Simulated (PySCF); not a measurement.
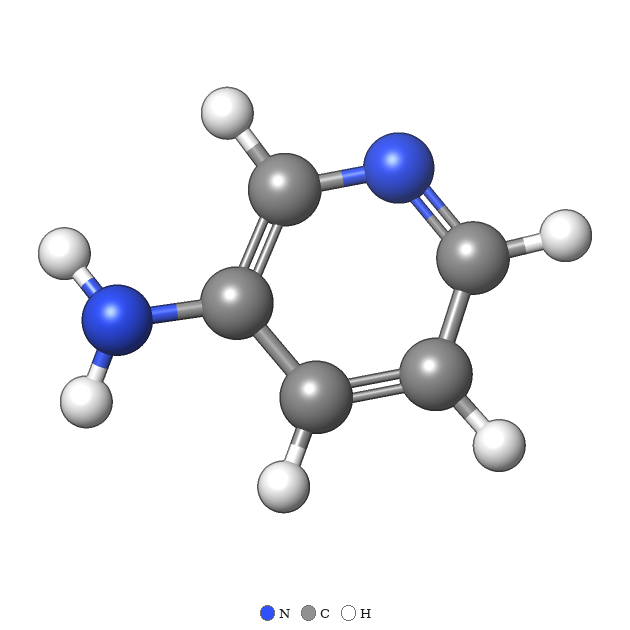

The picture shows a molecular structure as a ball-and-stick model. Multiple sticks mark multiple bonds (one Kekulé form).

The computed structure is the end point of a GFN2-xTB optimisation. No frequency run is at hand to confirm it as a minimum.

**Count the atoms of each element.**

C5H6N2, 13 atoms: 5 carbon, 6 hydrogen and 2 nitrogen.

**Does it have rings?**

Independent rings (smallest set): 1 of 6 members, 1 of them aromatic.

The parts below concern this one geometry. Atoms keep their numbers from picture to picture.

### Geometry

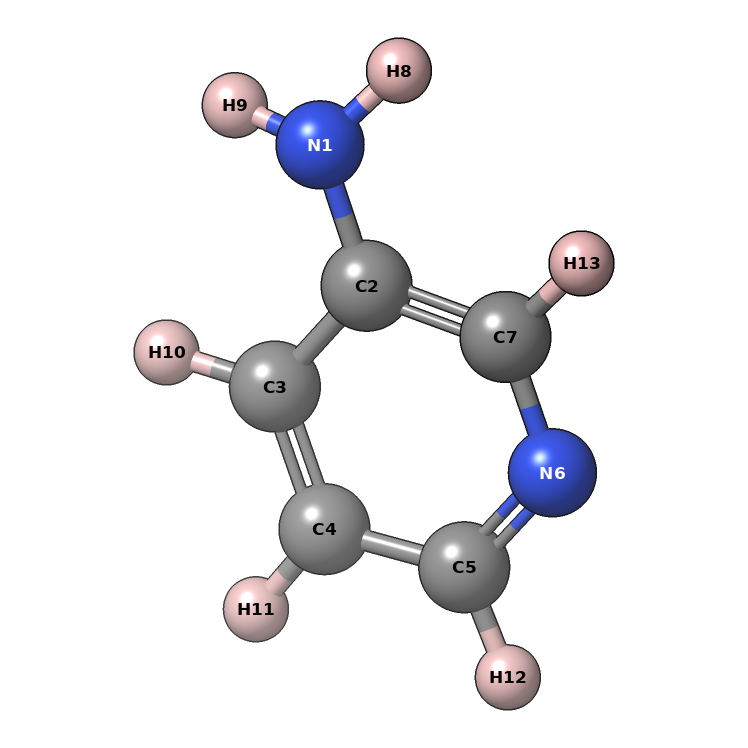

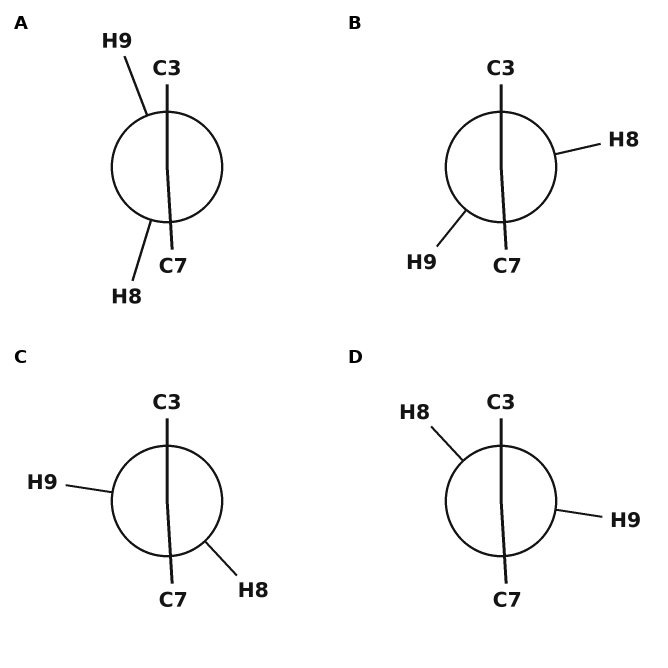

Distant atoms are faded towards the background colour. Bonds that would overlap in a projection are set slightly apart. No frequency run is at hand to confirm it as a minimum.

**Which Newman projection shows the view along C2–N1, with C2 in front?**

A. The torsion angle C3–C2–N1–H8 is −163°, antiperiplanar (anti).

### Ring current

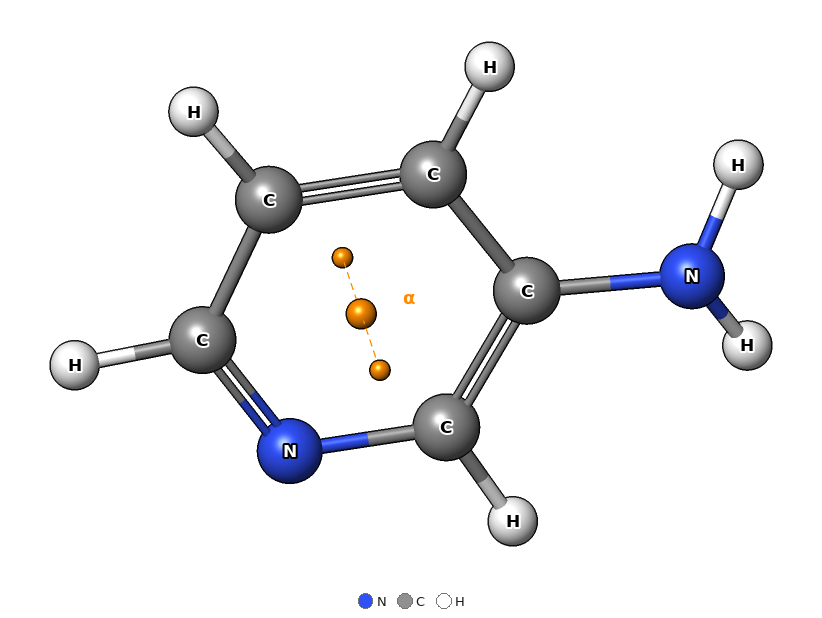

The small points mark where nucleus-independent chemical shifts (NICS) were computed: at the centre of each lettered ring and 1 Å above and below it. No frequency run is at hand to confirm it as a minimum. Properties computed with GIAO PBE0/pcSseg-1 NMR shielding, non-relativistic, gas phase (PySCF 2.14.0).

Give NICS(0), NICS(1) and the out-of-plane component NICS(1)zz for each ring (means of the two sides).

| ring | members | NICS(0) | NICS(1) | NICS(1)zz |
| --- | --- | --- | --- | --- |
| α | C5N | −7.3 | −10.3 | −25.7 |

Values in ppm.

**What do the values say about the ring currents?**

Ring α: diatropic, as in an aromatic ring. NICS is one index among several.

### Electronic properties

No frequency run is at hand to confirm it as a minimum. Properties computed with PBE0/pcSseg-1, gas phase (PySCF 2.14.0).

**Give the dipole moment at this level.**

3.45 D.

**Estimate the LUMO energy (Kohn–Sham orbital).**

−0.50 eV.

**Estimate the HOMO energy (Kohn–Sham orbital).**

−6.21 eV.

### Charges

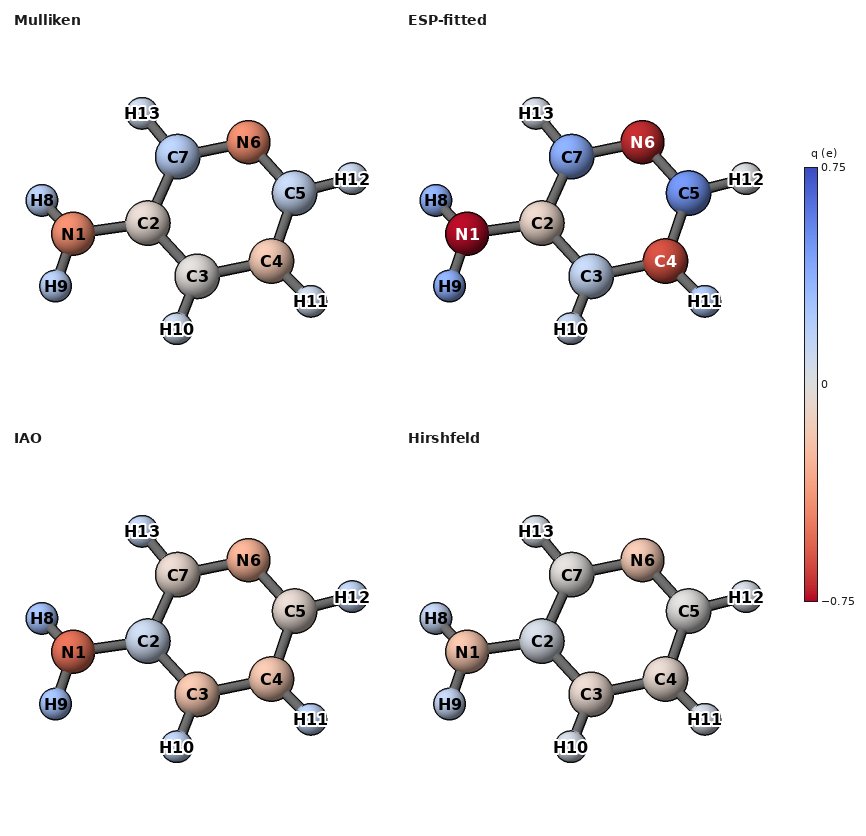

Atomic charges of one calculation by 4 schemes, on one colour scale. No frequency run is at hand to confirm it as a minimum. Computed with PBE0/pcSseg-1 (PySCF 2.14.0).

**Which scheme gives the most polar picture (largest mean size of the charges)?**

The ESP-fitted charges are the largest in size here, and the Hirshfeld charges the smallest.

**On which atom do the schemes disagree most?**

On N1 (from −0.74 to −0.19 e); C4 (from −0.60 to −0.05 e).

List the charges (e), one line for each set of equivalent atoms.

```
atom  Mulliken  ESP-fitted    IAO  Hirshfeld
  N1     −0.41       −0.74  −0.51      −0.19
  C2     −0.05       −0.08   0.10       0.05
  C3     −0.01        0.13  −0.18      −0.06
  C4     −0.16       −0.60  −0.17      −0.05
  C5      0.12        0.48  −0.05      −0.01
  N6     −0.41       −0.69  −0.26      −0.16
  C7      0.18        0.38  −0.06      −0.01
  H8      0.19        0.35   0.27       0.13
  H9      0.18        0.36   0.27       0.13
 H10      0.09        0.11   0.15       0.05
 H11      0.09        0.22   0.16       0.05
 H12      0.10        0.02   0.15       0.04
 H13      0.09        0.05   0.14       0.04
```

Mulliken values depend strongly on the basis set and can even reverse the polarity of a bond.

Time and hardware: the PBE0/pcSseg-1 NMR shielding run behind this (13 atoms in its input) took 15 s on one thread (processor not recorded).
